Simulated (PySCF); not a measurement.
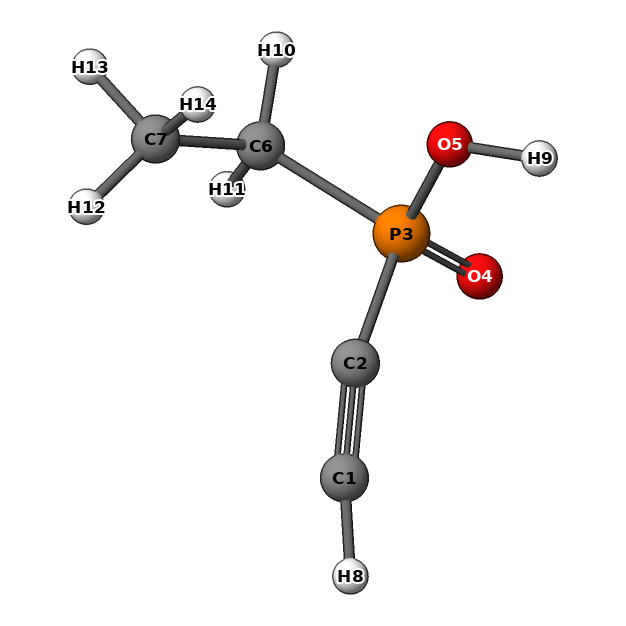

The questions are on isotropic NMR shieldings of the O atoms. Geometry: a distorted geometry made from a computed GFN2-xTB structure, not a minimum. Level of theory: GIAO PBE0/pcSseg-1 NMR shielding, non-relativistic, gas phase (PySCF 2.14.0).

List the isotropic NMR shieldings of the O atoms.

```json
{"atom": "O4", "σ (ppm)": "80.0"}
{"atom": "O5", "σ (ppm)": "163.9"}
```

The PBE0/pcSseg-1 NMR shielding run behind this (14 atoms in its input) took 68 s on one thread (processor not recorded).
